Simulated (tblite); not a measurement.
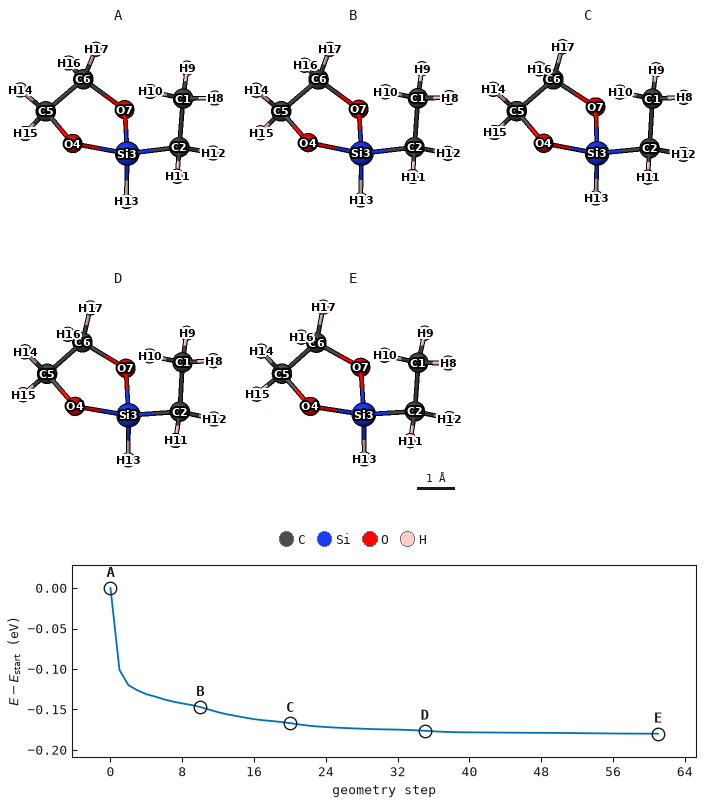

Frames of a relaxation of C4H10O2Si, marked on the history of the run. The picture is a ball-and-stick view, seen at a tilt.

Method: GFN2-xTB geometry optimisation, gas phase in tblite 0.8.0. 

Question: Describe the path.

Answer: After 61 geometry steps the energy has fallen by 0.180 eV. The largest move after the best rigid fit is that of H17, 0.38 Å. Largest moves by element: H 0.38 Å, O 0.19 Å, C 0.10 Å, Si 0.09 Å. Among the contacts that change: C2–Si3 1.846 → 1.893 Å, Si3–O7 1.690 → 1.644 Å, C6–O7 1.442 → 1.398 Å, Si3–O4 1.674 → 1.643 Å. Bond angles that change, for instance: Si3–O7–C6 107.1° → 112.2°, C2–Si3–O4 114.4° → 111.5°, Si3–O4–C5 108.3° → 111.1°. Among other motions, torsion angles change about C5–C6 by about 20°, C6–O7 by about 20°. From step 0 to 10: H16 moves most (0.08 Å), energy −0.147 eV. From step 10 to 20: H17 moves most (0.13 Å), energy −0.020 eV. From step 20 to 35: H17 moves most (0.12 Å), energy −0.009 eV. From step 35 to 61: H17 moves most (0.11 Å), energy −0.004 eV.

| step | E − E(0), eV |
| --- | --- |
| 0 | 0.0000 |
| 1 | -0.1012 |
| 2 | -0.1200 |
| 3 | -0.1263 |
| 4 | -0.1312 |
| 5 | -0.1342 |
| 6 | -0.1377 |
| 7 | -0.1404 |
| 8 | -0.1425 |
| 9 | -0.1445 |
| 10 | -0.1470 |
| 13 | -0.1560 |
| 15 | -0.1601 |
| 18 | -0.1644 |
| 21 | -0.1685 |
| 23 | -0.1710 |
| 26 | -0.1729 |
| 29 | -0.1742 |
| 31 | -0.1747 |
| 34 | -0.1757 |
| 37 | -0.1776 |
| 40 | -0.1783 |
| 42 | -0.1784 |
| 45 | -0.1787 |
| 48 | -0.1789 |
| 50 | -0.1790 |
| 53 | -0.1794 |
| 56 | -0.1797 |
| 58 | -0.1798 |
| 61 | -0.1799 |
